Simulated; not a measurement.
# Zn2F: a trial structure relaxed, part 2 of 3

Where does Zn2F go from the start given, anti-CaCl2 type (Pnnm, No. 58)?

DFT PBE, scalar-relativistic, plane waves, PAW. The steps go on from the part before.

## 3. Coarse relaxation

File input.yaml:

```yaml
crystal:
  lattice:
    - [4.9006798264, 0.0, 0.0]
    - [0.0, 5.0498992442, 0.0]
    - [0.0, 0.0, 3.2985344985]
  atoms:
    - { symbol: Zn, position: [0.225, 0.825, 0.5] }
    - { symbol: Zn, position: [0.725, 0.675, 0.0] }
    - { symbol: Zn, position: [0.775, 0.175, 0.5] }
    - { symbol: Zn, position: [0.275, 0.325, 0.0] }
    - { symbol: F, position: [0.5, 0.5, 0.5] }
    - { symbol: F, position: [0.0, 0.0, 0.0] }
basis:
  ecutwfc: 420
kpoints:
  mp_grid: { grid: [4, 4, 6] }
hamiltonian:
  xc: pbe
scf:
  occupations: { method: gaussian, width: 0.1 }
  lower_state_search: "off"
output:
  forces: true
  stress: true
  eigenvalues: true
relax:
  adjacent_minimum: "off"
  f_tol: 0.04
  max_steps: 70
  cell: { stress_tol: 0.4 }
```

The run is started by

```sh
$ dft run input.yaml --threads 1 --pin off --max-ram 2560MiB --backend cpu --events-out ev --progress --plain --runs-dir out
```

Output:

```text
Warning: RAYON_NUM_THREADS=1 ignored (pool sized by the plan → 1); use --threads N
Engine: dft, aarch64-unknown-linux-gnu
Pseudopotentials: kind: paw
Pseudopotential: Zn, paw, valence charge 12, recommended cutoff 420 eV (normal), Zn.paw
Pseudopotential: F, paw, valence charge 7, recommended cutoff 420 eV (normal), F.paw
Functional definition: PBE
  parameter kappa = 0.804
  parameter beta = 0.06672455060314922
  exchange = pbe_x(kappa = kappa, mu = beta*pi^2/3)
  correlation = pbe_c(beta = beta)
Crystal: 6 atoms, lattice volume = 81.632 Å³
Basis set: ecut = 420 eV, 1591 PW (Γ), exchange–correlation on 72×72×48 points (8 copies of the dense FFT grid, shifted against one another)
Bands: 38, of which v1, the nominal top of the filled ones, is band 31 counted from 1 (30 counted from 0)
Symmetry: 8 space group operations
Space group: Pnnm (ITA 58), of the structure as read, at distance tolerance 4.3e-5 Å
k-points: 36 of 96
Non-local potential: Zn, projectors of the file, l = 0: 2, l = 1: 2, l = 2: 3, l = 3: 1
Non-local potential: F, projectors of the file, l = 0: 2, l = 1: 2, l = 2: 1
PAW form: soft (Blöchl's): semilocal exchange-correlation on the pseudo side does not see the compensation charge
PAW one-centre angular grid: Zn, 590 points (default); XC on 64 Gauss nodes
PAW one-centre angular grid: F, 110 points (default); XC on 64 Gauss nodes
Initial density: superposition of atomic densities (neutral atoms: chi_scale 0, normalization atom), corrected by the library's trained network
Initial wavefunctions: pseudopotential atomic-orbital guess
Functional: x = pbe(κ = 0.804, μ = 0.2195149727645171), c = pbe(β = 0.06672455060314922)
SCF iter   1: F=—  HF=-14888.688441 eV  |F-HF|=—  |Δ(HF+E_count)|=         —  Δρ=7.65e-3  dr2=3.97e-2  ethr=1.77e-3  ⟨swp⟩=6.9  Hψ=5441  notcnv=0  defer=5
preconditioner: auto → Kerker (q_TF=auto, 2.606 Å⁻¹)  [metal: Δε(μ)=0.041 eV  Ē_g=12.242 eV  σ=0.100 eV  W_gap=0.22  n_scr=22 (ndim 8)  ℏωp=32.4 eV  f_vac=0.000  D(μ)=3.12/eV (n_scr^D=30)]
SCF iter   2: F=—  HF=-14888.680557 eV  |F-HF|=—  |Δ(HF+E_count)|=   7.88e-3  Δρ=2.60e-3  dr2=2.71e-3  ethr=6.40e-5  ⟨swp⟩=2.0  Hψ=2850  notcnv=0  defer=31
SCF iter   3: F=—  HF=-14888.680386 eV  |F-HF|=—  |Δ(HF+E_count)|=   1.71e-4  Δρ=1.35e-3  dr2=1.33e-3  ethr=4.37e-6  ⟨swp⟩=2.0  Hψ=2009  notcnv=0  defer=31
SCF iter   4: F=—  HF=-14888.680317 eV  |F-HF|=—  |Δ(HF+E_count)|=   6.89e-5  Δρ=6.32e-4  dr2=2.39e-4  ethr=2.14e-6  ⟨swp⟩=2.0  Hψ=2123  notcnv=0  defer=31
SCF iter   5: F=—  HF=-14888.680213 eV  |F-HF|=—  |Δ(HF+E_count)|=   1.04e-4  Δρ=1.96e-4  dr2=1.81e-5  ethr=3.85e-7  ⟨swp⟩=2.0  Hψ=2322  notcnv=0  defer=31
SCF iter   6: F=—  HF=-14888.680104 eV  |F-HF|=—  |Δ(HF+E_count)|=   1.09e-4  Δρ=4.95e-5  dr2=1.90e-6  ethr=2.92e-8  ⟨swp⟩=2.0  Hψ=2287  notcnv=0  defer=31
SCF iter   7: F=-14888.680104 eV  HF=-14888.680104 eV  |F-HF|=1.16e-8  |Δ(HF+E_count)|=   3.88e-7  Δρ=1.06e-5  dr2=9.58e-8  ethr=1.61e-10  ⟨swp⟩=7.0  Hψ=7304  notcnv=0
SCF 1 converged in 7 iterations: F = -14888.680104 eV  dr2 = 9.58e-8
relax step   1: F+E_penalty+E_count = -14888.68010405 eV  Δ(F+E_penalty+E_count) = +0.000e0 eV  max|allowed force component| = 7.675e-1 eV/Å  Δτ_max = 0.0000 Å  P = +16.501 GPa  Ω = 81.632 Å³  (7 SCF iters, dr2 threshold 1.00e-7 eV, accepted)
[... from here on, the SCF cycles and remarks between the steps are left out ...]
relax step   2: F+E_penalty+E_count = -14889.51204054 eV  Δ(F+E_penalty+E_count) = -8.319e-1 eV  max|allowed force component| = 7.172e-1 eV/Å  Δτ_max = 0.0998 Å  P = +7.161 GPa  Ω = 89.033 Å³  energy of the carried Pulay correction = -1.715e-2 eV  (8 SCF iters, dr2 threshold 6.00e-7 eV, accepted)
relax step   3: F+E_penalty+E_count = -14890.28753936 eV  Δ(F+E_penalty+E_count) = -7.755e-1 eV  max|allowed force component| = 6.249e-1 eV/Å  Δτ_max = 0.1960 Å  P = +1.200 GPa  Ω = 94.510 Å³  energy of the carried Pulay correction = -2.892e-2 eV  (9 SCF iters, dr2 threshold 6.00e-7 eV, accepted)
relax step   4: F+E_penalty+E_count = -14890.51395889 eV  Δ(F+E_penalty+E_count) = -2.264e-1 eV  max|allowed force component| = 4.239e-1 eV/Å  Δτ_max = 0.1958 Å  P = +0.756 GPa  Ω = 96.018 Å³  energy of the carried Pulay correction = -3.203e-2 eV  (8 SCF iters, dr2 threshold 6.00e-7 eV, accepted)
relax step   5: F+E_penalty+E_count = -14890.65020070 eV  Δ(F+E_penalty+E_count) = -1.362e-1 eV  max|allowed force component| = 5.686e-2 eV/Å  Δτ_max = 0.0474 Å  P = -0.675 GPa  Ω = 95.498 Å³  energy of the carried Pulay correction = -3.097e-2 eV  (8 SCF iters, dr2 threshold 6.00e-7 eV, accepted)
relax step   6: F+E_penalty+E_count = -14890.73968634 eV  Δ(F+E_penalty+E_count) = -8.949e-2 eV  max|allowed force component| = 2.579e-2 eV/Å  Δτ_max = 0.0453 Å  P = -1.290 GPa  Ω = 94.217 Å³  energy of the carried Pulay correction = -2.831e-2 eV  (8 SCF iters, dr2 threshold 6.00e-7 eV, accepted)
relax step   7: F+E_penalty+E_count = -14890.79751015 eV  Δ(F+E_penalty+E_count) = -5.782e-2 eV  max|allowed force component| = 3.474e-2 eV/Å  Δτ_max = 0.0474 Å  P = -1.265 GPa  Ω = 91.703 Å³  energy of the carried Pulay correction = -2.298e-2 eV  (8 SCF iters, dr2 threshold 6.00e-7 eV, accepted)
relax step   8: F+E_penalty+E_count = -14890.82172466 eV  Δ(F+E_penalty+E_count) = -2.421e-2 eV  max|allowed force component| = 2.478e-2 eV/Å  Δτ_max = 0.0381 Å  P = -0.001 GPa  Ω = 89.164 Å³  energy of the carried Pulay correction = -1.744e-2 eV  (8 SCF iters, dr2 threshold 6.00e-7 eV, accepted)
relax step   9: F+E_penalty+E_count = -14891.04421382 eV  Δ(F+E_penalty+E_count) = -2.225e-1 eV  max|allowed force component| = 4.771e-2 eV/Å  Δτ_max = 0.0000 Å  P = +2.923 GPa  Ω = 89.164 Å³  stress off target by 6.90e0 GPa  SCF on the basis re-selected at this cell (its energy is not comparable with the rows above)  (8 SCF iters)
relax step  10: F+E_penalty+E_count = -14891.16515085 eV  Δ(F+E_penalty+E_count) = -1.209e-1 eV  max|allowed force component| = 6.672e-2 eV/Å  Δτ_max = 0.0198 Å  P = +1.322 GPa  Ω = 91.036 Å³  energy of the carried Pulay correction = -4.271e-3 eV  (8 SCF iters, dr2 threshold 6.00e-7 eV, accepted)
relax step  11: F+E_penalty+E_count = -14891.26277474 eV  Δ(F+E_penalty+E_count) = -9.762e-2 eV  max|allowed force component| = 1.691e-2 eV/Å  Δτ_max = 0.0285 Å  P = +0.222 GPa  Ω = 90.835 Å³  energy of the carried Pulay correction = -3.817e-3 eV  (8 SCF iters, dr2 threshold 6.00e-7 eV, accepted)
relax step  12: F+E_penalty+E_count = -14891.29641513 eV  Δ(F+E_penalty+E_count) = -3.364e-2 eV  max|allowed force component| = 5.660e-2 eV/Å  Δτ_max = 0.0408 Å  P = +0.277 GPa  Ω = 88.701 Å³  energy of the carried Pulay correction = +7.413e-4 eV  (8 SCF iters, dr2 threshold 6.00e-7 eV, accepted)
relax step  13: F+E_penalty+E_count = -14891.30243363 eV  Δ(F+E_penalty+E_count) = -6.018e-3 eV  max|allowed force component| = 3.965e-2 eV/Å  Δτ_max = 0.0203 Å  P = +0.310 GPa  Ω = 88.719 Å³  energy of the carried Pulay correction = +7.157e-4 eV  (7 SCF iters, dr2 threshold 6.00e-7 eV, accepted)
relax step  14: F+E_penalty+E_count = -14891.30490207 eV  Δ(F+E_penalty+E_count) = -2.468e-3 eV  max|allowed force component| = 1.619e-2 eV/Å  Δτ_max = 0.0169 Å  P = +0.098 GPa  Ω = 89.128 Å³  energy of the carried Pulay correction = -1.102e-4 eV  (7 SCF iters, dr2 threshold 6.00e-7 eV, accepted)
relax step  15: F+E_penalty+E_count = -14891.35335704 eV  Δ(F+E_penalty+E_count) = -4.845e-2 eV  max|allowed force component| = 2.117e-2 eV/Å  Δτ_max = 0.0000 Å  P = +0.841 GPa  Ω = 89.128 Å³  stress off target by 2.26e0 GPa  SCF on the basis re-selected at this cell (its energy is not comparable with the rows above)  (7 SCF iters)
relax step  16: F+E_penalty+E_count = -14891.37870034 eV  Δ(F+E_penalty+E_count) = -2.534e-2 eV  max|allowed force component| = 3.686e-2 eV/Å  Δτ_max = 0.0437 Å  P = +0.733 GPa  Ω = 89.825 Å³  energy of the carried Pulay correction = -1.460e-3 eV  (7 SCF iters, dr2 threshold 6.00e-7 eV, accepted)
relax step  17: F+E_penalty+E_count = -14891.39261152 eV  Δ(F+E_penalty+E_count) = -1.391e-2 eV  max|allowed force component| = 6.347e-2 eV/Å  Δτ_max = 0.0160 Å  P = -0.268 GPa  Ω = 90.806 Å³  energy of the carried Pulay correction = -3.499e-3 eV  (7 SCF iters, dr2 threshold 6.00e-7 eV, accepted)
relax step  18: F+E_penalty+E_count = -14891.41075661 eV  Δ(F+E_penalty+E_count) = -1.815e-2 eV  max|allowed force component| = 9.468e-2 eV/Å  Δτ_max = 0.0384 Å  P = -0.262 GPa  Ω = 90.249 Å³  energy of the carried Pulay correction = -2.384e-3 eV  (8 SCF iters, dr2 threshold 6.00e-7 eV, accepted)
relax step  19: F+E_penalty+E_count = -14891.50436787 eV  Δ(F+E_penalty+E_count) = -9.361e-2 eV  max|allowed force component| = 1.639e-1 eV/Å  Δτ_max = 0.0599 Å  P = -0.783 GPa  Ω = 89.371 Å³  energy of the carried Pulay correction = -6.019e-4 eV  (9 SCF iters, dr2 threshold 6.00e-7 eV, accepted)
relax step  20: F+E_penalty+E_count = -14891.64686909 eV  Δ(F+E_penalty+E_count) = -1.425e-1 eV  max|allowed force component| = 2.561e-1 eV/Å  Δτ_max = 0.1140 Å  P = +0.804 GPa  Ω = 87.088 Å³  energy of the carried Pulay correction = +4.166e-3 eV  (9 SCF iters, dr2 threshold 6.00e-7 eV, accepted)
relax step  21: F+E_penalty+E_count = -14891.81709953 eV  Δ(F+E_penalty+E_count) = -1.702e-1 eV  max|allowed force component| = 2.309e-1 eV/Å  Δτ_max = 0.2000 Å  P = +1.113 GPa  Ω = 88.114 Å³  energy of the carried Pulay correction = +1.978e-3 eV  (7 SCF iters, dr2 threshold 6.00e-7 eV, accepted)
relax step  22: F+E_penalty+E_count = -14891.95734066 eV  Δ(F+E_penalty+E_count) = -1.402e-1 eV  max|allowed force component| = 2.134e-1 eV/Å  Δτ_max = 0.1936 Å  P = -0.857 GPa  Ω = 92.306 Å³  energy of the carried Pulay correction = -6.635e-3 eV  (7 SCF iters, dr2 threshold 6.00e-7 eV, accepted)
relax step  23: F+E_penalty+E_count = -14892.08508840 eV  Δ(F+E_penalty+E_count) = -1.277e-1 eV  max|allowed force component| = 1.775e-1 eV/Å  Δτ_max = 0.1972 Å  P = +0.645 GPa  Ω = 92.014 Å³  energy of the carried Pulay correction = -6.046e-3 eV  (7 SCF iters, dr2 threshold 6.00e-7 eV, accepted)
relax step  24: F+E_penalty+E_count = -14892.18455944 eV  Δ(F+E_penalty+E_count) = -9.947e-2 eV  max|allowed force component| = 1.263e-1 eV/Å  Δτ_max = 0.1950 Å  P = -0.513 GPa  Ω = 94.527 Å³  energy of the carried Pulay correction = -1.105e-2 eV  (7 SCF iters, dr2 threshold 6.00e-7 eV, accepted)
relax step  25: F+E_penalty+E_count = -14892.24435695 eV  Δ(F+E_penalty+E_count) = -5.980e-2 eV  max|allowed force component| = 1.850e-1 eV/Å  Δτ_max = 0.1929 Å  P = -0.686 GPa  Ω = 94.868 Å³  energy of the carried Pulay correction = -1.172e-2 eV  (7 SCF iters, dr2 threshold 6.00e-7 eV, accepted)
relax step  26: F+E_penalty+E_count = -14892.22774414 eV  Δ(F+E_penalty+E_count) = +1.661e-2 eV  max|allowed force component| = 5.337e-1 eV/Å  Δτ_max = 0.1952 Å  P = +3.026 GPa  Ω = 93.615 Å³  energy of the carried Pulay correction = -9.250e-3 eV  (7 SCF iters, dr2 threshold 6.00e-7 eV, rejected (line search))
relax step  27: F+E_penalty+E_count = -14892.28361593 eV  Δ(F+E_penalty+E_count) = -3.926e-2 eV  max|allowed force component| = 7.909e-2 eV/Å  Δτ_max = 0.0947 Å  P = -0.203 GPa  Ω = 95.133 Å³  energy of the carried Pulay correction = -1.224e-2 eV  (8 SCF iters, accepted)
relax step  28: F+E_penalty+E_count = -14892.30607465 eV  Δ(F+E_penalty+E_count) = -2.246e-2 eV  max|allowed force component| = 5.901e-2 eV/Å  Δτ_max = 0.0955 Å  P = -0.044 GPa  Ω = 95.291 Å³  energy of the carried Pulay correction = -1.255e-2 eV  (6 SCF iters, dr2 threshold 4.36e-7 eV, accepted)
relax step  29: F+E_penalty+E_count = -14892.32774312 eV  Δ(F+E_penalty+E_count) = -2.167e-2 eV  max|allowed force component| = 4.047e-2 eV/Å  Δτ_max = 0.1464 Å  P = -0.195 GPa  Ω = 95.591 Å³  energy of the carried Pulay correction = -1.313e-2 eV  (7 SCF iters, dr2 threshold 2.18e-7 eV, accepted)
relax step  30: F+E_penalty+E_count = -14892.33595093 eV  Δ(F+E_penalty+E_count) = -8.208e-3 eV  max|allowed force component| = 1.824e-2 eV/Å  Δτ_max = 0.1637 Å  P = -0.233 GPa  Ω = 95.792 Å³  energy of the carried Pulay correction = -1.353e-2 eV  (7 SCF iters, dr2 threshold 4.07e-7 eV, accepted)
relax step  31: F+E_penalty+E_count = -14892.33715934 eV  Δ(F+E_penalty+E_count) = -1.208e-3 eV  max|allowed force component| = 2.346e-3 eV/Å  Δτ_max = 0.0028 Å  P = +0.064 GPa  Ω = 95.531 Å³  energy of the carried Pulay correction = -1.302e-2 eV  (5 SCF iters, dr2 threshold 6.00e-7 eV, accepted)
relax step  32: F+E_penalty+E_count = -14892.60837399 eV  Δ(F+E_penalty+E_count) = -2.712e-1 eV  max|allowed force component| = 3.568e-3 eV/Å  Δτ_max = 0.0000 Å  P = +3.336 GPa  Ω = 95.531 Å³  stress off target by 8.54e0 GPa  SCF on the basis re-selected at this cell (its energy is not comparable with the rows above)  (7 SCF iters)
relax step  33: F+E_penalty+E_count = -14892.73327877 eV  Δ(F+E_penalty+E_count) = -1.249e-1 eV  max|allowed force component| = 4.545e-2 eV/Å  Δτ_max = 0.0283 Å  P = +2.396 GPa  Ω = 97.133 Å³  energy of the carried Pulay correction = -2.685e-3 eV  (6 SCF iters, dr2 threshold 6.00e-7 eV, accepted)
relax step  34: F+E_penalty+E_count = -14892.81435985 eV  Δ(F+E_penalty+E_count) = -8.108e-2 eV  max|allowed force component| = 1.146e-2 eV/Å  Δτ_max = 0.0164 Å  P = +1.276 GPa  Ω = 98.713 Å³  energy of the carried Pulay correction = -5.402e-3 eV  (6 SCF iters, dr2 threshold 6.00e-7 eV, accepted)
relax step  35: F+E_penalty+E_count = -14892.84487447 eV  Δ(F+E_penalty+E_count) = -3.051e-2 eV  max|allowed force component| = 1.452e-2 eV/Å  Δτ_max = 0.0172 Å  P = +0.007 GPa  Ω = 100.450 Å³  energy of the carried Pulay correction = -8.343e-3 eV  (7 SCF iters, dr2 threshold 6.00e-7 eV, accepted)
relax step  36: F+E_penalty+E_count = -14892.84567421 eV  Δ(F+E_penalty+E_count) = -7.997e-4 eV  max|allowed force component| = 1.240e-3 eV/Å  Δτ_max = 0.0011 Å  P = -0.041 GPa  Ω = 100.439 Å³  energy of the carried Pulay correction = -8.268e-3 eV  (5 SCF iters, dr2 threshold 4.41e-7 eV, accepted)
relax step  37: F+E_penalty+E_count = -14892.87772333 eV  Δ(F+E_penalty+E_count) = -3.205e-2 eV  max|allowed force component| = 6.928e-3 eV/Å  Δτ_max = 0.0000 Å  P = +0.423 GPa  Ω = 100.439 Å³  stress off target by 1.14e0 GPa  SCF on the basis re-selected at this cell (its energy is not comparable with the rows above)  (7 SCF iters)
relax step  38: F+E_penalty+E_count = -14892.88143437 eV  Δ(F+E_penalty+E_count) = -3.711e-3 eV  max|allowed force component| = 1.643e-3 eV/Å  Δτ_max = 0.0070 Å  P = +0.055 GPa  Ω = 101.014 Å³  energy of the carried Pulay correction = -8.776e-4 eV  (6 SCF iters, dr2 threshold 6.00e-7 eV, accepted)
relax step  39: F+E_penalty+E_count = -14892.88248661 eV  Δ(F+E_penalty+E_count) = -1.052e-3 eV  max|allowed force component| = 1.317e-3 eV/Å  Δτ_max = 0.0000 Å  P = +0.057 GPa  Ω = 101.014 Å³  stress off target by 2.14e-1 GPa  SCF on the basis re-selected at this cell (its energy is not comparable with the rows above)  (5 SCF iters)
basis re-selected at this cell: Δ(F+E_penalty+E_count) = -1.052e-3 eV, ΔP = +0.001 GPa vs the last step (what re-selecting the basis moved, of the pressure what is left beyond the Pulay correction that the steps carried, after the strain that the cell walked since its last selection, with what the two solves' SCF thresholds leave and, on support functions, any second-order correction that the steps lacked; it is no measure of the basis error at this ecutwfc). This SCF's stress stands 2.14e-1 GPa from its target on what of the cell is left free (relax.cell.stress_tol is 4.00e-1 GPa) and its largest allowed force component is 1.32e-3 eV/Å (relax.f_tol is 4.00e-2 eV/Å): within both
SCF converged after 5 iterations
Free energy (F): -14892.882487 eV
Harris-Foulkes:  -14892.882487 eV  (|F-HF|=2.56e-8)
Internal energy: -14892.876448 eV  (E = F + TS)
E sigma→0 (E₀):  -14892.879467 eV
Entropy (-TS):   -0.006039 eV (-1.006 meV/atom)
Fermi energy:    6.258222 eV
--- Per-component energies (eV) ---
  E_band       = -66.018204
  E_kinetic    = 933.592448
  E_local      = -8820.153851  (includes V_loc(G=0)·N_el)
  E_nonlocal   = 2599.337678
  E_hartree    = 3672.228376
  E_xc         = -706.199413
  E_vxc        = -409.199292  (∫ρ·V_xc dr)
  E_paw        = -7708.841965  (= ΣΔE_a)
  E_vpaw       = -1714.054231  (= ΣTr[D̂ρ^β])
  E_aug_tail   = 0.002761  (compensation charges beyond the density's cutoff)
  E_ewald      = -4862.842481
  E_smearing   = -0.006039  (= −TS)
  E_closure    = -0.000000  (closes the sum)
  Σ components = -14892.882487   (vs F -14892.882487, Δ=0.00e0)
--- Forces (eV/Å), atoms counted from 1 ---
  atom   1  Zn    -0.00009402    -0.00131738     0.00000000
  atom   2  Zn    -0.00009402     0.00131738    -0.00000000
  atom   3  Zn     0.00009402     0.00131738    -0.00000000
  atom   4  Zn     0.00009402    -0.00131738     0.00000000
  atom   5  F     -0.00000000     0.00000000     0.00000000
  atom   6  F     -0.00000000    -0.00000000    -0.00000000
  max |Σ_I F_I| component: 2.17e-19 eV/Å
--- Stress (GPa, compression-positive) ---
        0.015267       0.000000       0.000000
        0.000000       0.213827       0.000000
        0.000000       0.000000      -0.059510
  P = ⅓ Tr σ = 0.0565 GPa (0.565 kbar)
--- Band table (eV; the first three rows and the last of 36) ---
  k-point 0: bands = ["-17.5081", "-17.5003", "-2.4912", "-1.8205", "-1.6450", "-1.4200", "-0.8456", "-0.8025", "-0.7940", "-0.7720", "-0.7645", "-0.7632", "-0.7435", "-0.7244", "-0.7137", "-0.5902", "-0.5829", "-0.5823", "-0.5641", "-0.3952", "-0.3531", "-0.1101", "-0.1089", "0.0988", "0.2056", "1.3461", "1.6778", "2.3859", "2.4302", "2.6979", "6.4409", "7.4698", "7.9163", "9.9291", "10.0376", "10.7044", "12.0427", "14.7458"]
[... 3 lines left out ...]
--- Relaxed structure (34 steps of the walk, 33 accepted, 5 SCFs on fresh bases) ---
  F+E_penalty+E_count = -14892.88248661 eV   max|allowed force component| = 1.317e-3 eV/Å   (the final SCF, on the basis selected at the relaxed cell)
  cell:  # Å, volume = 101.0144 Å³
    - [4.109663873722433, 6.200903664540662e-33, 4.4194906955446264e-32]
    - [6.389713231260788e-33, 9.140439689418494, -4.23178376280868e-33]
    - [3.3352955640338224e-32, -2.7641511358565518e-33, 2.6891180925444504]
  atoms:
    - { symbol: Zn, position: [6.161994343598571e-5, 0.8029927636899514, 0.5000000000000001] }
    - { symbol: Zn, position: [0.5000616199434358, 0.6970072363100495, -2.638682644290749e-33] }
    - { symbol: Zn, position: [0.9999383800565643, 0.197007236310049, 0.5000000000000001] }
    - { symbol: Zn, position: [0.49993838005656416, 0.302992763689951, 2.8789574063817368e-33] }
    - { symbol: F, position: [0.5, 0.5, 0.5000000000000001] }
    - { symbol: F, position: [-7.728477932414287e-18, 1.7462086356825397e-18, 1.709167476546796e-33] }
```

Wall time 5.6 min (1 thread of Arm Neoverse V2, shared host); peak memory 0.41 GiB.

The steps of the relaxation:

| step | energy from step 1 (eV/cell) | largest force component (eV/Å) | pressure (GPa) | volume (Å³) |
| --- | --- | --- | --- | --- |
| 1 | 0.0000 | 0.7675 | 16.50 | 81.63 |
| 2 | -0.8319 | 0.7172 | 7.16 | 89.03 |
| 3 | -1.6074 | 0.6249 | 1.20 | 94.51 |
| 4 | -1.8339 | 0.4239 | 0.76 | 96.02 |
| 5 | -1.9701 | 0.0569 | -0.67 | 95.50 |
| 6 | -2.0596 | 0.0258 | -1.29 | 94.22 |
| 7 | -2.1174 | 0.0347 | -1.27 | 91.70 |
| 8 | -2.1416 | 0.0248 | 0.00 | 89.16 |
| 9 | -2.3641 | 0.0477 | 2.92 | 89.16 |
| 10 | -2.4850 | 0.0667 | 1.32 | 91.04 |
| 11 | -2.5827 | 0.0169 | 0.22 | 90.84 |
| 12 | -2.6163 | 0.0566 | 0.28 | 88.70 |
| 13 | -2.6223 | 0.0397 | 0.31 | 88.72 |
| 14 | -2.6248 | 0.0162 | 0.10 | 89.13 |
| 15 | -2.6733 | 0.0212 | 0.84 | 89.13 |
| 16 | -2.6986 | 0.0369 | 0.73 | 89.82 |
| 17 | -2.7125 | 0.0635 | -0.27 | 90.81 |
| 18 | -2.7307 | 0.0947 | -0.26 | 90.25 |
| 19 | -2.8243 | 0.1639 | -0.78 | 89.37 |
| 20 | -2.9668 | 0.2561 | 0.80 | 87.09 |
| 21 | -3.1370 | 0.2309 | 1.11 | 88.11 |
| 22 | -3.2772 | 0.2134 | -0.86 | 92.31 |
| 23 | -3.4050 | 0.1775 | 0.64 | 92.01 |
| 24 | -3.5045 | 0.1263 | -0.51 | 94.53 |
| 25 | -3.5643 | 0.1850 | -0.69 | 94.87 |
| 26 | -3.5476 | 0.5337 | 3.03 | 93.62 |
| 27 | -3.6035 | 0.0791 | -0.20 | 95.13 |
| 28 | -3.6260 | 0.0590 | -0.04 | 95.29 |
| 29 | -3.6476 | 0.0405 | -0.19 | 95.59 |
| 30 | -3.6558 | 0.0182 | -0.23 | 95.79 |
| 31 | -3.6571 | 0.0023 | 0.06 | 95.53 |
| 32 | -3.9283 | 0.0036 | 3.34 | 95.53 |
| 33 | -4.0532 | 0.0455 | 2.40 | 97.13 |
| 34 | -4.1343 | 0.0115 | 1.28 | 98.71 |
| 35 | -4.1648 | 0.0145 | 0.01 | 100.45 |
| 36 | -4.1656 | 0.0012 | -0.04 | 100.44 |
| 37 | -4.1976 | 0.0069 | 0.42 | 100.44 |
| 38 | -4.2013 | 0.0016 | 0.06 | 101.01 |
| 39 | -4.2024 | 0.0013 | 0.06 | 101.01 |

Step 1 is the start. Steps 9, 15, 32, 37, 39 each repeat the geometry before them on a plane-wave basis chosen anew, so the energy can jump there without any move. Step 26 was tried and not accepted.

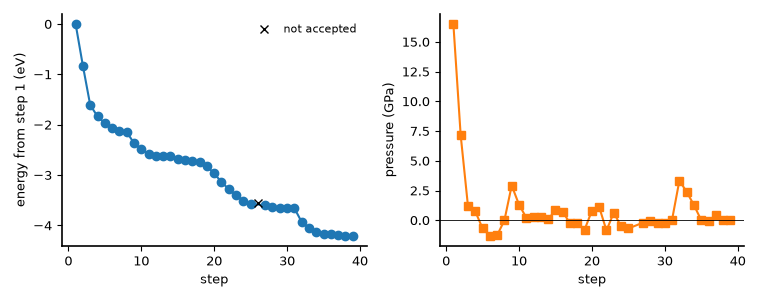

Energy and pressure along the relaxation.

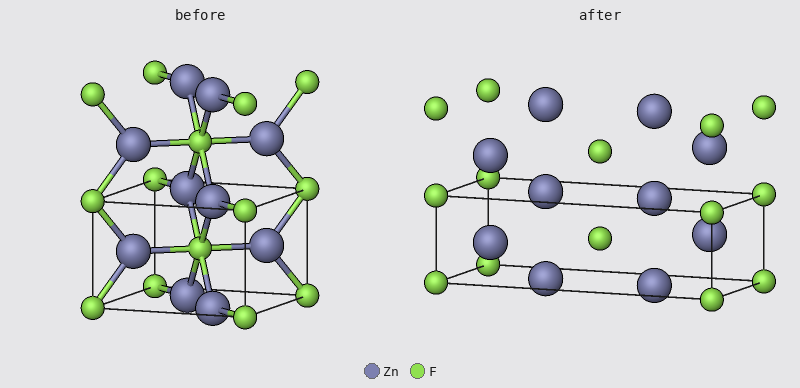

The structure before (left) and after (right) the relaxation, drawn at the same scale.

|  | before | after | change |
| --- | --- | --- | --- |
| a (Å) | 4.901 | 4.110 | -16.1 % |
| b (Å) | 5.050 | 9.140 | +81.0 % |
| c (Å) | 3.299 | 2.689 | -18.5 % |
| volume (Å³/atom) | 13.61 | 16.84 | +23.7 % |
| shortest distance (Å) | 2.124 | 2.247 | +5.8 % |
| space group (0.01 Å) | Pnnm | Immm | changed |

(Part 2 of 3 ends here.)
